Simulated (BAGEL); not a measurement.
# BPNH5S (SMILES NBPS): levels of theory compared

Wanted: a comparison of 4 runs (B3LYP/6-31G*, B3LYP/def2-SVP, PBE0/def2-SVP, RI-MP2/def2-SVP) of BPNH5S. 

The results are computed with BAGEL 1.2.2.

## 1. The molecule

BPNH5S has 9 atoms, charge 0, and is taken as a singlet. SMILES: `NBPS`. The coordinates come from a PBE0-D4/def2-TZVP relaxation. This is one conformer, not always the lowest.

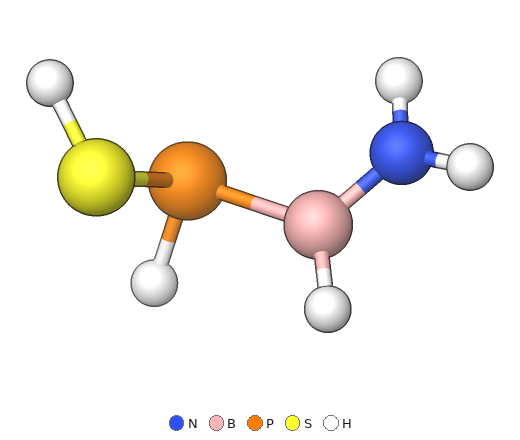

Viewed from a chosen angle; nitrogen blue, boron pink, phosphorus orange, sulfur yellow, hydrogen white.

## 2. The energy at B3LYP/6-31G(d) (density fitting with qzvpp-jkfit, spherical functions) (run 1)

dft.json reads:

```json
{ "bagel" : [

{
  "title" : "molecule",
  "basis" : "6-31gs.json",
  "df_basis" : "qzvpp-jkfit",
  "angstrom" : true,
  "geometry" : [
    { "atom" : "N", "xyz" : [    0.614100,    1.314700,   -0.950300 ] },
    { "atom" : "B", "xyz" : [    0.768700,    0.115100,   -0.279800 ] },
    { "atom" : "P", "xyz" : [   -0.763300,   -1.086500,   -0.204400 ] },
    { "atom" : "S", "xyz" : [   -1.031000,   -0.857900,    1.897100 ] },
    { "atom" : "H", "xyz" : [   -0.234600,    1.576100,   -1.425600 ] },
    { "atom" : "H", "xyz" : [    1.331100,    2.020700,   -0.982200 ] },
    { "atom" : "H", "xyz" : [    1.811100,   -0.126300,    0.255200 ] },
    { "atom" : "H", "xyz" : [   -0.046300,   -2.311100,   -0.161500 ] },
    { "atom" : "H", "xyz" : [   -2.361400,   -0.691000,    1.834600 ] }
  ]
},
{
  "title" : "ks",
  "xc_func" : "b3lyp"
},
{
  "title" : "print",
  "file" : "orbitals.molden",
  "orbitals" : true
}

]}
```

The basis set 6-31G* is read from a file made from the Basis Set Exchange's data (not shown).

On the command line:

```bash
BAGEL_NUM_THREADS=1 BAGEL dft.json > dft.out
```

Output:

```text
* using 1 threads per process

  ===============================================================
  ===============================================================

  *** Geometry ***

  { "atom" : "N", "xyz" : [      1.160481,      2.484423,     -1.795807 ] },
  { "atom" : "B", "xyz" : [      1.452632,      0.217507,     -0.528745 ] },
  { "atom" : "P", "xyz" : [     -1.442428,     -2.053187,     -0.386260 ] },
[... 5 lines of this table left out ...]
  { "atom" : "H", "xyz" : [     -4.462399,     -1.305801,      3.466892 ] },

  Number of auxiliary basis functions:      498

  Since a DF basis is specified, we compute 2- and 3-index integrals:
    o Being stored without compression. Storage requirement is 0.022 GB

  Number of basis functions:       74
  Number of electrons      :       48

    * METHOD: MOLECULE                             0.24

  *** Kohn-Sham DFT ***

    * Removing 16626 points whose weight is below 1.00e-10
    * Grid points: 117528

  === Nuclear Repulsion ===
   192.7980792791

       - DIIS with orbital gradients will be used.

  === KS iteration (b3lyp / 6-31gs.json) ===
      0       -768.70090730          0.13047475           0.38
      1       -606.03436353          0.21486236           0.42
      2       -681.45724113          0.12073608           0.37
[... 21 lines of this table left out ...]
     24       -822.19001571          0.00000001           0.37
    * SCF iteration converged.

    * Permanent dipole moment:
           (   -0.106222,    -0.863719,     0.754120) a.u.

    * METHOD: KS                                   9.78

    * METHOD: PRINT                                0.01

  ===============================================================
```

Wall time 11 s (1 thread of Intel Xeon Platinum 8488C (Sapphire Rapids), shared host); peak memory 0.43 GiB.

## 3. A single-point energy at B3LYP/def2-SVP (density fitting with qzvpp-jkfit) (run 2)

calc.json reads:

```json
{ "bagel": [

{
  "title": "molecule",
  "basis": "svp",
  "df_basis": "qzvpp-jkfit",
  "angstrom": "true",
  "geometry": [
    { "atom": "N", "xyz": [    0.614100,    1.314700,   -0.950300 ] },
    { "atom": "B", "xyz": [    0.768700,    0.115100,   -0.279800 ] },
    { "atom": "P", "xyz": [   -0.763300,   -1.086500,   -0.204400 ] },
    { "atom": "S", "xyz": [   -1.031000,   -0.857900,    1.897100 ] },
    { "atom": "H", "xyz": [   -0.234600,    1.576100,   -1.425600 ] },
    { "atom": "H", "xyz": [    1.331100,    2.020700,   -0.982200 ] },
    { "atom": "H", "xyz": [    1.811100,   -0.126300,    0.255200 ] },
    { "atom": "H", "xyz": [   -0.046300,   -2.311100,   -0.161500 ] },
    { "atom": "H", "xyz": [   -2.361400,   -0.691000,    1.834600 ] }
  ]
},
{
  "title": "ks",
  "xc_func": "b3lyp"
},
{
  "title": "print",
  "file": "orbitals.molden",
  "orbitals": "true"
}

]}
```

On the command line:

```bash
BAGEL_NUM_THREADS=1 BAGEL calc.json > calc.out
```

Output:

```text
* using 1 threads per process

  ===============================================================
  ===============================================================

  *** Geometry ***

  { "atom" : "N", "xyz" : [      1.160481,      2.484423,     -1.795807 ] },
  { "atom" : "B", "xyz" : [      1.452632,      0.217507,     -0.528745 ] },
  { "atom" : "P", "xyz" : [     -1.442428,     -2.053187,     -0.386260 ] },
[... 5 lines of this table left out ...]
  { "atom" : "H", "xyz" : [     -4.462399,     -1.305801,      3.466892 ] },

  Number of auxiliary basis functions:      498

  Since a DF basis is specified, we compute 2- and 3-index integrals:
    o Being stored without compression. Storage requirement is 0.032 GB

  Number of basis functions:       89
  Number of electrons      :       48

    * METHOD: MOLECULE                             0.36

  *** Kohn-Sham DFT ***

    * Removing 16626 points whose weight is below 1.00e-10
    * Grid points: 117528

  === Nuclear Repulsion ===
   192.7980792791

       - DIIS with orbital gradients will be used.

  === KS iteration (b3lyp / svp) ===
      0       -784.08979933          0.09270538           0.54
      1       -758.29439300          0.17161191           0.44
      2       -761.93874821          0.13399995           0.44
[... 15 lines of this table left out ...]
     18       -821.94860934          0.00000001           0.42
    * SCF iteration converged.

    * Permanent dipole moment:
           (   -0.041310,    -0.853238,     0.677789) a.u.

    * METHOD: KS                                   9.11

    * METHOD: PRINT                                0.01

  ===============================================================
```

Run time: 9.9 s. Hardware: 1 thread of Intel Xeon Platinum 8488C (Sapphire Rapids), shared host; peak memory 0.49 GiB.

Run 3 isn't shown in full; the table further down has it.

## 4. The energy at RI-MP2/def2-SVP (density fitting with qzvpp-jkfit) (run 4)

mp2.json reads:

```json
{ "bagel": [

{
  "title": "molecule",
  "basis": "svp",
  "df_basis": "qzvpp-jkfit",
  "angstrom": true,
  "geometry": [
    { "atom": "N", "xyz": [    0.614100,    1.314700,   -0.950300 ] },
    { "atom": "B", "xyz": [    0.768700,    0.115100,   -0.279800 ] },
    { "atom": "P", "xyz": [   -0.763300,   -1.086500,   -0.204400 ] },
    { "atom": "S", "xyz": [   -1.031000,   -0.857900,    1.897100 ] },
    { "atom": "H", "xyz": [   -0.234600,    1.576100,   -1.425600 ] },
    { "atom": "H", "xyz": [    1.331100,    2.020700,   -0.982200 ] },
    { "atom": "H", "xyz": [    1.811100,   -0.126300,    0.255200 ] },
    { "atom": "H", "xyz": [   -0.046300,   -2.311100,   -0.161500 ] },
    { "atom": "H", "xyz": [   -2.361400,   -0.691000,    1.834600 ] }
  ]
},
{ "title": "hf" },
{ "title": "mp2", "ncore": 12 }

]}
```

On the command line:

```bash
BAGEL_NUM_THREADS=1 BAGEL mp2.json > mp2.out
```

Output:

```text
* using 1 threads per process

  ===============================================================
  ===============================================================

  *** Geometry ***

  { "atom" : "N", "xyz" : [      1.160481,      2.484423,     -1.795807 ] },
  { "atom" : "B", "xyz" : [      1.452632,      0.217507,     -0.528745 ] },
  { "atom" : "P", "xyz" : [     -1.442428,     -2.053187,     -0.386260 ] },
[... 5 lines of this table left out ...]
  { "atom" : "H", "xyz" : [     -4.462399,     -1.305801,      3.466892 ] },

[... 23 lines left out ...]
    * SCF iteration converged.
[... 1 line left out ...]
    * Permanent dipole moment:
[... 2 lines left out ...]
    * METHOD: HF                                   1.24

  *** RHF ***

  === Nuclear Repulsion ===
   192.7980792791

      * DIIS with orbital gradients will be used.

  === RHF iteration (svp) ===
      0       -820.07015010          0.00000000           0.08
    * SCF iteration converged.

    * Permanent dipole moment:
           (   -0.088915,    -0.784248,     0.719766) a.u.

  === DF-MP2 calculation ===

    * freezing 12 orbitals
    * 3-index integral transformation done
    * assembly done

      MP2 correlation energy:   -0.5047447822      0.04

      MP2 total energy:       -820.5748948847

    * METHOD: MP2                                  0.21

  ===============================================================
```

Run time: 2 s. Hardware: 1 thread of Intel Xeon Platinum 8488C (Sapphire Rapids), shared host; peak memory 0.12 GiB.

## 5. Overview of the runs

```csv
run,level,frozen core orbitals,energy (Eh),dipole moment (D),HOMO energy (eV),LUMO energy (eV),wall time
1,"B3LYP/6-31G* (density fitting with qzvpp-jkfit, spherical functions)",–,-822.190016,2.93,-6.52,-0.75,11 s
2,B3LYP/def2-SVP (density fitting with qzvpp-jkfit),–,-821.948609,2.77,-6.45,-0.67,9.9 s
3,PBE0/def2-SVP (density fitting with qzvpp-jkfit),–,-821.541012,2.80,-6.74,-0.55,9.6 s
4,RI-MP2/def2-SVP (density fitting with qzvpp-jkfit),12,-820.574895,–,–,–,2 s
```

## 6. Summary of results

| quantity | value |
| --- | --- |
| run 4: total energy | -820.57489 Eh |
| run 4: correlation energy (12 core orbitals frozen) | -504.7 mEh |

What this shows: Over runs 1, 2, 3 the dipole moment (its size) runs from 2.77 D (B3LYP/def2-SVP) to 2.93 D (B3LYP/6-31G*). Over runs 1, 2, 3 the HOMO–LUMO gap runs from 5.77 eV (B3LYP/6-31G*) to 6.19 eV (PBE0/def2-SVP). The two ends differ in method and basis. Totals of different functionals can't be ranked against each other. All runs together took 32 s, the longest 11 s.
